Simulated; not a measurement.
# AlW2C: one candidate of a structure search, part 2 of 3

Aim: relax a trial structure of AlW2C and see where it ends.

DFT PBE, scalar-relativistic, plane waves, PAW.

### 3 Coarse relaxation

File input.yaml:

```yaml
crystal:
  lattice:
    - [3.43456939, 0.0, 0.0]
    - [-1.71728469, 2.97442434, 0.0]
    - [0.0, 0.0, 6.08450475]
  atoms:
    - { symbol: Al, position: [0.0, 0.0, 0.0] }
    - { symbol: W, position: [0.66666667, 0.33333333, 0.72514746] }
    - { symbol: W, position: [0.66666667, 0.33333333, 0.27485254] }
    - { symbol: C, position: [0.66666667, 0.33333333, 0.5] }
basis:
  ecutwfc: 420
kpoints:
  mp_grid: { grid: [6, 6, 4] }
hamiltonian:
  xc: pbe
scf:
  occupations: { method: gaussian, width: 0.1 }
  lower_state_search: "off"
output:
  forces: true
  stress: true
  eigenvalues: true
relax:
  adjacent_minimum: "off"
  f_tol: 0.04
  max_steps: 70
  cell: { stress_tol: 0.4 }
```

Started as:

```sh
$ dft run input.yaml --threads 1 --pin off --max-ram 2560MiB --backend cpu --events-out ev --progress --plain --runs-dir out
```

What it wrote:

```text
Warning: RAYON_NUM_THREADS=1 ignored (pool sized by the plan → 1); use --threads N
Engine: dft, x86_64-unknown-linux-gnu
Pseudopotentials: kind: paw
Pseudopotential: Al, paw, valence charge 3, recommended cutoff 420 eV (normal), Al.paw
Pseudopotential: W, paw, valence charge 14, recommended cutoff 420 eV (normal), W.paw
Pseudopotential: C, paw, valence charge 4, recommended cutoff 420 eV (normal), C.paw
Functional definition: PBE
  parameter kappa = 0.804
  parameter beta = 0.06672455060314922
  exchange = pbe_x(kappa = kappa, mu = beta*pi^2/3)
  correlation = pbe_c(beta = beta)
Crystal: 4 atoms, lattice volume = 62.158 Å³
Basis set: ecut = 420 eV, 1185 PW (Γ), exchange–correlation on 48×48×90 points (8 copies of the dense FFT grid, shifted against one another)
Bands: 22, of which v1, the nominal top of the filled ones, is band 18 counted from 1 (17 counted from 0)
Symmetry: 12 space group operations
Space group: P-6m2 (ITA 187), of the structure as read, at distance tolerance 4.0e-5 Å
k-points: 21 of 144 (time reversal used)
Non-local potential: Al, projectors of the file, l = 0: 2, l = 1: 2, l = 2: 1
Non-local potential: W, projectors of the file, l = 0: 3, l = 1: 2, l = 2: 2, l = 3: 1
Non-local potential: C, projectors of the file, l = 0: 2, l = 1: 2, l = 2: 1
PAW form: soft (Blöchl's): semilocal exchange-correlation on the pseudo side does not see the compensation charge
PAW one-centre angular grid: Al, 110 points (default); XC on 64 Gauss nodes
PAW one-centre angular grid: W, 590 points (default); XC on 64 Gauss nodes
PAW one-centre angular grid: C, 110 points (default); XC on 64 Gauss nodes
Initial density: superposition of atomic densities (neutral atoms: chi_scale 0, normalization atom), corrected by the library's trained network
Initial wavefunctions: pseudopotential atomic-orbital guess
Functional: x = pbe(κ = 0.804, μ = 0.2195149727645171), c = pbe(β = 0.06672455060314922)
SCF iter   1: F=—  HF=-21534.501196 eV  |F-HF|=—  |Δ(HF+E_count)|=         —  Δρ=3.54e-2  dr2=7.62e-1  ethr=1.77e-3  ⟨swp⟩=6.0  Hψ=2249  notcnv=0
preconditioner: auto → Kerker (q_TF=auto, 2.479 Å⁻¹)  [metal: Δε(μ)=0.035 eV  Ē_g=6.268 eV  σ=0.100 eV  W_gap=0.20  n_scr=22 (ndim 8)  ℏωp=20.5 eV  f_vac=0.000  D(μ)=4.44/eV (n_scr^D=36)]
SCF iter   2: F=—  HF=-21534.377835 eV  |F-HF|=—  |Δ(HF+E_count)|=   1.23e-1  Δρ=1.87e-2  dr2=2.01e-1  ethr=1.77e-3  ⟨swp⟩=2.0  Hψ=704  notcnv=0  defer=2
SCF iter   3: F=—  HF=-21534.333192 eV  |F-HF|=—  |Δ(HF+E_count)|=   4.46e-2  Δρ=3.25e-3  dr2=6.91e-3  ethr=5.75e-4  ⟨swp⟩=2.0  Hψ=755  notcnv=0  defer=2
SCF iter   4: F=—  HF=-21534.331908 eV  |F-HF|=—  |Δ(HF+E_count)|=   1.28e-3  Δρ=8.93e-4  dr2=8.31e-4  ethr=1.97e-5  ⟨swp⟩=2.4  Hψ=754  notcnv=0  defer=2
SCF iter   5: F=—  HF=-21534.331766 eV  |F-HF|=—  |Δ(HF+E_count)|=   1.41e-4  Δρ=2.71e-4  dr2=8.66e-5  ethr=2.38e-6  ⟨swp⟩=2.0  Hψ=592  notcnv=0  defer=2
SCF iter   6: F=—  HF=-21534.331786 eV  |F-HF|=—  |Δ(HF+E_count)|=   1.92e-5  Δρ=6.96e-5  dr2=5.28e-6  ethr=2.47e-7  ⟨swp⟩=2.0  Hψ=653  notcnv=0  defer=2
SCF iter   7: F=—  HF=-21534.331786 eV  |F-HF|=—  |Δ(HF+E_count)|=   5.00e-7  Δρ=1.70e-5  dr2=4.36e-7  ethr=1.51e-8  ⟨swp⟩=2.0  Hψ=649  notcnv=0  defer=2
SCF iter   8: F=-21534.331786 eV  HF=-21534.331786 eV  |F-HF|=2.57e-9  |Δ(HF+E_count)|=   3.77e-8  Δρ=4.59e-6  dr2=1.28e-8  ethr=2.86e-10  ⟨swp⟩=6.3  Hψ=1959  notcnv=0
SCF 1 converged in 8 iterations: F = -21534.331786 eV  dr2 = 1.28e-8
relax step   1: F+E_penalty+E_count = -21534.33178604 eV  Δ(F+E_penalty+E_count) = +0.000e0 eV  max|allowed force component| = 4.750e1 eV/Å  Δτ_max = 0.0000 Å  P = +115.389 GPa  Ω = 62.158 Å³  (8 SCF iters, dr2 threshold 1.00e-7 eV, accepted)
Crystal: 4 atoms, lattice volume = 64.797 Å³
Basis set: ecut = 420 eV, 1293 PW (Γ), exchange–correlation on 48×48×90 points (8 copies of the dense FFT grid, shifted against one another)
Initial density: handed on by an earlier stage of this run
Initial wavefunctions: those handed on with the density
SCF iter   1: F=—  HF=-21548.988622 eV  |F-HF|=—  |Δ(HF+E_count)|=         —  Δρ=7.53e-2  dr2=4.38e0  ethr=3.10e-3  ⟨swp⟩=6.3  Hψ=2351  notcnv=0
preconditioner: auto → Kerker (q_TF=auto, 2.462 Å⁻¹)  [metal: Δε(μ)=0.038 eV  Ē_g=5.446 eV  σ=0.100 eV  W_gap=0.21  n_scr=22 (ndim 8)  ℏωp=20.1 eV  f_vac=0.000  D(μ)=3.33/eV (n_scr^D=36)]
SCF iter   2: F=—  HF=-21548.231179 eV  |F-HF|=—  |Δ(HF+E_count)|=   7.57e-1  Δρ=3.53e-2  dr2=9.42e-1  ethr=3.10e-3  ⟨swp⟩=2.2  Hψ=926  notcnv=0  defer=1
SCF iter   3: F=—  HF=-21548.012078 eV  |F-HF|=—  |Δ(HF+E_count)|=   2.19e-1  Δρ=4.07e-3  dr2=1.40e-2  ethr=2.69e-3  ⟨swp⟩=2.2  Hψ=764  notcnv=0  defer=2
SCF iter   4: F=—  HF=-21548.011149 eV  |F-HF|=—  |Δ(HF+E_count)|=   9.29e-4  Δρ=1.01e-3  dr2=9.89e-4  ethr=4.01e-5  ⟨swp⟩=2.7  Hψ=930  notcnv=0  defer=1
SCF iter   5: F=—  HF=-21548.011054 eV  |F-HF|=—  |Δ(HF+E_count)|=   9.54e-5  Δρ=2.87e-4  dr2=1.48e-4  ethr=2.83e-6  ⟨swp⟩=2.2  Hψ=605  notcnv=0  defer=1
SCF iter   6: F=—  HF=-21548.011006 eV  |F-HF|=—  |Δ(HF+E_count)|=   4.75e-5  Δρ=1.03e-4  dr2=2.06e-5  ethr=4.23e-7  ⟨swp⟩=2.2  Hψ=627  notcnv=0  defer=1
SCF iter   7: F=—  HF=-21548.011007 eV  |F-HF|=—  |Δ(HF+E_count)|=   9.98e-7  Δρ=3.07e-5  dr2=1.17e-6  ethr=5.88e-8  ⟨swp⟩=2.0  Hψ=657  notcnv=0  defer=1
SCF iter   8: F=-21548.011007 eV  HF=-21548.011007 eV  |F-HF|=8.05e-9  |Δ(HF+E_count)|=   8.93e-8  Δρ=7.41e-6  dr2=3.46e-8  ethr=1.14e-9  ⟨swp⟩=6.1  Hψ=1970  notcnv=0
SCF 2 converged in 8 iterations: F = -21548.011007 eV  dr2 = 3.46e-8
relax step   2: F+E_penalty+E_count = -21548.01100697 eV  Δ(F+E_penalty+E_count) = -1.368e1 eV  max|allowed force component| = 1.217e1 eV/Å  Δτ_max = 0.1663 Å  P = +43.214 GPa  Ω = 64.797 Å³  energy of the carried Pulay correction = -2.772e-3 eV  (8 SCF iters, dr2 threshold 4.00e-7 eV, accepted)
Crystal: 4 atoms, lattice volume = 67.053 Å³
Basis set: ecut = 420 eV, 1319 PW (Γ), exchange–correlation on 48×48×90 points (8 copies of the dense FFT grid, shifted against one another)
iter 1 solved again at ethr=1.30e-3 eV; its pass at ethr=3.10e-3 eV (dr2=4.53e-1 eV) is discarded
SCF iter   1: F=—  HF=-21550.485603 eV  |F-HF|=—  |Δ(HF+E_count)|=         —  Δρ=2.33e-2  dr2=4.57e-1  ethr=1.30e-3  ⟨swp⟩=1.0  Hψ=2847  notcnv=0
preconditioner: auto → Kerker (q_TF=auto, 2.448 Å⁻¹)  [metal: Δε(μ)=0.020 eV  Ē_g=5.244 eV  σ=0.100 eV  W_gap=0.11  n_scr=22 (ndim 8)  ℏωp=19.8 eV  f_vac=0.000  D(μ)=5.12/eV (n_scr^D=54)]
SCF iter   2: F=—  HF=-21550.402382 eV  |F-HF|=—  |Δ(HF+E_count)|=   8.32e-2  Δρ=1.02e-2  dr2=8.44e-2  ethr=1.30e-3  ⟨swp⟩=2.0  Hψ=715  notcnv=0
SCF iter   3: F=—  HF=-21550.381665 eV  |F-HF|=—  |Δ(HF+E_count)|=   2.07e-2  Δρ=1.56e-3  dr2=2.63e-3  ethr=2.41e-4  ⟨swp⟩=2.0  Hψ=769  notcnv=0
SCF iter   4: F=—  HF=-21550.381415 eV  |F-HF|=—  |Δ(HF+E_count)|=   2.49e-4  Δρ=3.83e-4  dr2=2.64e-4  ethr=7.52e-6  ⟨swp⟩=2.3  Hψ=808  notcnv=0
SCF iter   5: F=—  HF=-21550.381321 eV  |F-HF|=—  |Δ(HF+E_count)|=   9.45e-5  Δρ=1.38e-4  dr2=4.22e-5  ethr=7.53e-7  ⟨swp⟩=2.0  Hψ=595  notcnv=0
SCF iter   6: F=—  HF=-21550.381323 eV  |F-HF|=—  |Δ(HF+E_count)|=   1.93e-6  Δρ=3.76e-5  dr2=2.01e-6  ethr=1.21e-7  ⟨swp⟩=2.0  Hψ=618  notcnv=0
SCF iter   7: F=-21550.381323 eV  HF=-21550.381323 eV  |F-HF|=1.49e-10  |Δ(HF+E_count)|=   1.90e-7  Δρ=9.51e-6  dr2=6.74e-8  ethr=1.14e-9  ⟨swp⟩=6.3  Hψ=1959  notcnv=0
SCF 3 converged in 7 iterations: F = -21550.381323 eV  dr2 = 6.74e-8
relax step   3: F+E_penalty+E_count = -21550.38132313 eV  Δ(F+E_penalty+E_count) = -2.370e0 eV  max|allowed force component| = 5.391e0 eV/Å  Δτ_max = 0.0222 Å  P = +22.058 GPa  Ω = 67.053 Å³  energy of the carried Pulay correction = -5.052e-3 eV  (7 SCF iters, dr2 threshold 4.00e-7 eV, accepted)
[... from here on, the SCF cycles and remarks between the steps are left out ...]
relax step   4: F+E_penalty+E_count = -21551.67680497 eV  Δ(F+E_penalty+E_count) = -1.295e0 eV  max|allowed force component| = 1.202e0 eV/Å  Δτ_max = 0.0100 Å  P = +9.476 GPa  Ω = 67.876 Å³  energy of the carried Pulay correction = -5.863e-3 eV  (7 SCF iters, dr2 threshold 4.00e-7 eV, accepted)
relax step   5: F+E_penalty+E_count = -21552.57898468 eV  Δ(F+E_penalty+E_count) = -9.022e-1 eV  max|allowed force component| = 3.705e-1 eV/Å  Δτ_max = 0.0227 Å  P = +1.715 GPa  Ω = 67.253 Å³  energy of the carried Pulay correction = -5.250e-3 eV  (7 SCF iters, dr2 threshold 4.00e-7 eV, accepted)
relax step   6: F+E_penalty+E_count = -21553.46720558 eV  Δ(F+E_penalty+E_count) = -8.882e-1 eV  max|allowed force component| = 6.192e-1 eV/Å  Δτ_max = 0.0448 Å  P = -0.689 GPa  Ω = 64.489 Å³  energy of the carried Pulay correction = -2.454e-3 eV  (6 SCF iters, dr2 threshold 4.00e-7 eV, accepted)
relax step   7: F+E_penalty+E_count = -21554.07654654 eV  Δ(F+E_penalty+E_count) = -6.093e-1 eV  max|allowed force component| = 1.003e-1 eV/Å  Δτ_max = 0.0532 Å  P = +2.331 GPa  Ω = 60.806 Å³  energy of the carried Pulay correction = +1.467e-3 eV  (6 SCF iters, dr2 threshold 4.00e-7 eV, accepted)
relax step   8: F+E_penalty+E_count = -21554.29633794 eV  Δ(F+E_penalty+E_count) = -2.198e-1 eV  max|allowed force component| = 1.030e0 eV/Å  Δτ_max = 0.0494 Å  P = +5.155 GPa  Ω = 58.561 Å³  energy of the carried Pulay correction = +3.974e-3 eV  (7 SCF iters, dr2 threshold 4.00e-7 eV, accepted)
relax step   9: F+E_penalty+E_count = -21554.26436330 eV  Δ(F+E_penalty+E_count) = +3.197e-2 eV  max|allowed force component| = 6.503e-1 eV/Å  Δτ_max = 0.0132 Å  P = -2.873 GPa  Ω = 58.864 Å³  energy of the carried Pulay correction = +3.630e-3 eV  (7 SCF iters, dr2 threshold 4.00e-7 eV, rejected (line search))
relax step  10: F+E_penalty+E_count = -21554.34084646 eV  Δ(F+E_penalty+E_count) = -4.451e-2 eV  max|allowed force component| = 1.064e-1 eV/Å  Δτ_max = 0.0174 Å  P = -1.940 GPa  Ω = 59.709 Å³  energy of the carried Pulay correction = +2.680e-3 eV  (8 SCF iters, accepted)
relax step  11: F+E_penalty+E_count = -21554.34420840 eV  Δ(F+E_penalty+E_count) = -3.362e-3 eV  max|allowed force component| = 1.124e-1 eV/Å  Δτ_max = 0.0013 Å  P = +0.723 GPa  Ω = 58.811 Å³  energy of the carried Pulay correction = +3.690e-3 eV  (6 SCF iters, dr2 threshold 4.00e-7 eV, accepted)
relax step  12: F+E_penalty+E_count = -21554.34545775 eV  Δ(F+E_penalty+E_count) = -1.249e-3 eV  max|allowed force component| = 4.479e-3 eV/Å  Δτ_max = 0.0010 Å  P = +0.097 GPa  Ω = 59.134 Å³  energy of the carried Pulay correction = +3.326e-3 eV  (6 SCF iters, dr2 threshold 4.00e-7 eV, accepted)
relax step  13: F+E_penalty+E_count = -21554.34556080 eV  Δ(F+E_penalty+E_count) = -1.030e-4 eV  max|allowed force component| = 9.612e-3 eV/Å  Δτ_max = 0.0003 Å  P = +0.038 GPa  Ω = 59.121 Å³  energy of the carried Pulay correction = +3.339e-3 eV  (6 SCF iters, dr2 threshold 4.00e-7 eV, accepted)
relax step  14: F+E_penalty+E_count = -21554.59771581 eV  Δ(F+E_penalty+E_count) = -2.522e-1 eV  max|allowed force component| = 5.994e-2 eV/Å  Δτ_max = 0.0000 Å  P = +4.207 GPa  Ω = 59.121 Å³  stress off target by 1.19e1 GPa  SCF on the basis re-selected at this cell (its energy is not comparable with the rows above)  (7 SCF iters)
relax step  15: F+E_penalty+E_count = -21554.64129422 eV  Δ(F+E_penalty+E_count) = -4.358e-2 eV  max|allowed force component| = 4.955e-2 eV/Å  Δτ_max = 0.0131 Å  P = +1.225 GPa  Ω = 59.768 Å³  energy of the carried Pulay correction = -5.579e-4 eV  (6 SCF iters, dr2 threshold 4.00e-7 eV, accepted)
relax step  16: F+E_penalty+E_count = -21554.64558400 eV  Δ(F+E_penalty+E_count) = -4.290e-3 eV  max|allowed force component| = 6.637e-3 eV/Å  Δτ_max = 0.0079 Å  P = -0.028 GPa  Ω = 60.141 Å³  energy of the carried Pulay correction = -8.757e-4 eV  (6 SCF iters, dr2 threshold 4.00e-7 eV, accepted)
iter 1 solved again at ethr=2.51e-8 eV; its pass at ethr=3.10e-3 eV (dr2=8.79e-6 eV) is discarded
SCF iter   1: F=—  HF=-21554.646712 eV  |F-HF|=—  |Δ(HF+E_count)|=         —  Δρ=1.45e-4  dr2=1.03e-6  ethr=2.51e-8  ⟨swp⟩=3.5  Hψ=3560  notcnv=0
preconditioner: auto → none  [metal: Δε(μ)=0.021 eV  Ē_g=5.620 eV  σ=0.100 eV  W_gap=0.12  n_scr=6 (ndim 8)  ℏωp=20.9 eV  f_vac=0.000  D(μ)=5.71/eV (n_scr^D=64)]
SCF iter   2: F=—  HF=-21554.646726 eV  |F-HF|=—  |Δ(HF+E_count)|=   1.32e-5  Δρ=7.21e-5  dr2=2.67e-7  ethr=2.95e-9  ⟨swp⟩=2.0  Hψ=621  notcnv=0
SCF iter   3: F=—  HF=-21554.646731 eV  |F-HF|=—  |Δ(HF+E_count)|=   5.08e-6  Δρ=2.61e-5  dr2=2.19e-7  ethr=7.62e-10  ⟨swp⟩=2.1  Hψ=655  notcnv=0
SCF iter   4: F=—  HF=-21554.646731 eV  |F-HF|=—  |Δ(HF+E_count)|=   6.99e-7  Δρ=3.93e-6  dr2=4.56e-8  ethr=6.25e-10  ⟨swp⟩=2.0  Hψ=594  notcnv=0
iter 5 did not close the SCF: its close was put off for the readings that it lacked (scf_convergence_deferred on its scf_iter line)
SCF iter   5: F=-21554.646731 eV  HF=-21554.646731 eV  |F-HF|=6.62e-10  |Δ(HF+E_count)|=  4.00e-10  Δρ=1.23e-6  dr2=1.55e-9  ethr=1.30e-10  ⟨swp⟩=2.0  Hψ=527  notcnv=0
SCF iter   6: F=-21554.646731 eV  HF=-21554.646731 eV  |F-HF|=3.64e-12  |Δ(HF+E_count)|=  4.84e-10  Δρ=1.53e-7  dr2=1.56e-11  ethr=4.42e-12  ⟨swp⟩=3.0  Hψ=1520  notcnv=0
SCF 17 converged in 6 iterations: F = -21554.646731 eV  dr2 = 1.56e-11
relax step  17: F+E_penalty+E_count = -21554.64673144 eV  Δ(F+E_penalty+E_count) = -1.147e-3 eV  max|allowed force component| = 6.127e-3 eV/Å  Δτ_max = 0.0000 Å  P = -0.005 GPa  Ω = 60.141 Å³  stress off target by 1.00e-1 GPa  SCF on the basis re-selected at this cell (its energy is not comparable with the rows above)  (6 SCF iters)
basis re-selected at this cell: Δ(F+E_penalty+E_count) = -1.147e-3 eV, ΔP = +0.022 GPa vs the last step (what re-selecting the basis moved, of the pressure what is left beyond the Pulay correction that the steps carried, after the strain that the cell walked since its last selection, with what the two solves' SCF thresholds leave and, on support functions, any second-order correction that the steps lacked; it is no measure of the basis error at this ecutwfc). This SCF's stress stands 1.00e-1 GPa from its target on what of the cell is left free (relax.cell.stress_tol is 4.00e-1 GPa) and its largest allowed force component is 6.13e-3 eV/Å (relax.f_tol is 4.00e-2 eV/Å): within both
SCF converged after 6 iterations
Free energy (F): -21554.646731 eV
Harris-Foulkes:  -21554.646731 eV  (|F-HF|=3.64e-12)
Internal energy: -21554.618186 eV  (E = F + TS)
E sigma→0 (E₀):  -21554.632459 eV
Entropy (-TS):   -0.028545 eV (-7.136 meV/atom)
Fermi energy:    14.325437 eV
--- Per-component energies (eV) ---
  E_band       = -315.230667
  E_kinetic    = 1003.295397
  E_local      = -2282.474528  (includes V_loc(G=0)·N_el)
  E_nonlocal   = 41.009121
  E_hartree    = 871.877368
  E_xc         = -618.327171
  E_vxc        = -561.589336  (∫ρ·V_xc dr)
  E_paw        = -17690.884869  (= ΣΔE_a)
  E_vpaw       = -259.226008  (= ΣTr[D̂ρ^β])
  E_aug_tail   = -0.000115  (compensation charges beyond the density's cutoff)
  E_ewald      = -2879.113388
  E_smearing   = -0.028545  (= −TS)
  E_closure    = 0.000000  (closes the sum)
  Σ components = -21554.646731   (vs F -21554.646731, Δ=0.00e0)
--- Forces (eV/Å), atoms counted from 1 ---
  atom   1  Al    -0.00000000     0.00000000     0.00000000
  atom   2  W      0.00000000    -0.00000000    -0.00612663
  atom   3  W      0.00000000    -0.00000000     0.00612663
  atom   4  C      0.00000000     0.00000000     0.00000000
  max |Σ_I F_I| component: 1.79e-17 eV/Å
--- Stress (GPa, compression-positive) ---
       -0.057767       0.000000       0.000000
        0.000000      -0.057767      -0.000000
        0.000000      -0.000000       0.100032
  P = ⅓ Tr σ = -0.0052 GPa (-0.052 kbar)
--- Band table (eV; the first three rows and the last of 21) ---
  k-point 0: bands = ["-59.2418", "-59.2417", "-23.6948", "-23.6810", "-23.0409", "-23.0409", "-23.0396", "-23.0396", "2.9327", "5.4128", "7.2267", "9.2913", "10.3686", "13.3200", "14.3104", "14.3104", "14.3533", "14.3533", "15.0753", "15.0753", "17.0509", "17.0509"]
  k-point 1: bands = ["-59.2418", "-59.2417", "-23.6937", "-23.6822", "-23.0410", "-23.0410", "-23.0396", "-23.0396", "3.0250", "5.0194", "7.6979", "9.2682", "10.5055", "12.7777", "14.3148", "14.3148", "14.3486", "14.3486", "15.0900", "15.0900", "16.9997", "16.9997"]
  k-point 2: bands = ["-59.2418", "-59.2417", "-23.6922", "-23.6837", "-23.0409", "-23.0409", "-23.0396", "-23.0396", "3.1394", "4.6894", "8.1045", "9.2335", "10.7640", "12.1391", "14.3212", "14.3212", "14.3421", "14.3421", "15.1054", "15.1054", "16.9495", "16.9495"]
  k-point 20: bands = ["-59.1678", "-59.1677", "-23.6217", "-23.6199", "-23.6187", "-23.6167", "-23.5515", "-23.5460", "5.9001", "10.2740", "10.7216", "10.7772", "10.9694", "11.2011", "12.3138", "12.9304", "13.6851", "13.6864", "13.9001", "16.8148", "16.9866", "17.0570"]
--- Relaxed structure (15 steps of the walk, 14 accepted, 2 SCFs on fresh bases) ---
  F+E_penalty+E_count = -21554.64673144 eV   max|allowed force component| = 6.127e-3 eV/Å   (the final SCF, on the basis selected at the relaxed cell)
  cell:  # Å, volume = 60.1410 Å³
    - [2.8673526228757074, -2.4100063574394884e-9, 0.0]
    - [-1.433676309350727, 2.4832002142233067, 0.0]
    - [0.0, 0.0, 8.446523584622]
  atoms:
    - { symbol: Al, position: [-4.625929283057829e-17, 9.251858400679539e-18, 2.8510512313706504e-19] }
    - { symbol: W, position: [0.6666666666666665, 0.3333333333333334, 0.7288034542259553] }
    - { symbol: W, position: [0.6666666666666665, 0.3333333333333334, 0.27119654577404445] }
    - { symbol: C, position: [0.6666666666666665, 0.3333333333333334, 0.5] }
```

It took 54 s on 1 thread of Intel Xeon Platinum 8259CL at 2.50GHz (Skylake/Cascade Lake), shared host; peak memory 0.42 GiB.

The steps of the relaxation:

```csv
step,energy from step 1 (eV/cell),largest force component (eV/Å),pressure (GPa),volume (Å³)
1,0.0000,47.5017,115.39,62.16
2,-13.6792,12.1710,43.21,64.80
3,-16.0495,5.3914,22.06,67.05
4,-17.3450,1.2024,9.48,67.88
5,-18.2472,0.3705,1.72,67.25
6,-19.1354,0.6192,-0.69,64.49
7,-19.7448,0.1003,2.33,60.81
8,-19.9646,1.0302,5.15,58.56
9,-19.9326,0.6503,-2.87,58.86
10,-20.0091,0.1064,-1.94,59.71
11,-20.0124,0.1124,0.72,58.81
12,-20.0137,0.0045,0.10,59.13
13,-20.0138,0.0096,0.04,59.12
14,-20.2659,0.0599,4.21,59.12
15,-20.3095,0.0496,1.23,59.77
16,-20.3138,0.0066,-0.03,60.14
17,-20.3149,0.0061,-0.01,60.14
```

Step 1 is the start. Steps 14, 17 each repeat the geometry before them on a plane-wave basis chosen anew, so the energy can jump there without any move. Step 9 was tried and not accepted.

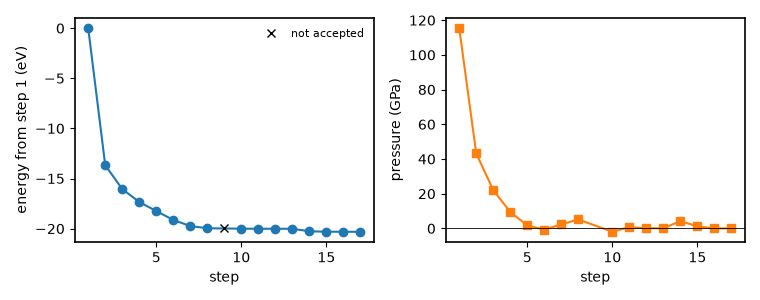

Energy and pressure along the relaxation.

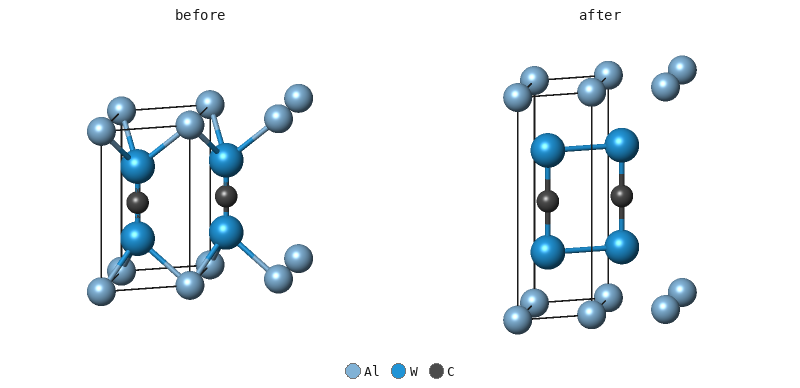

Before and after, at one scale.

|  | before | after | change |
| --- | --- | --- | --- |
| a (Å) | 3.435 | 2.867 | -16.5 % |
| b (Å) | 3.435 | 2.867 | -16.5 % |
| c (Å) | 6.085 | 8.447 | +38.8 % |
| volume (Å³/atom) | 15.54 | 15.04 | -3.2 % |
| shortest distance (Å) | 1.370 | 1.933 | +41.1 % |
| space group (0.01 Å) | P-6m2 | P-6m2 | same |

Forces and stress were held to the start's 12 operations: a distortion of lower symmetry was not tested.

(Continued in part 3 of 3.)
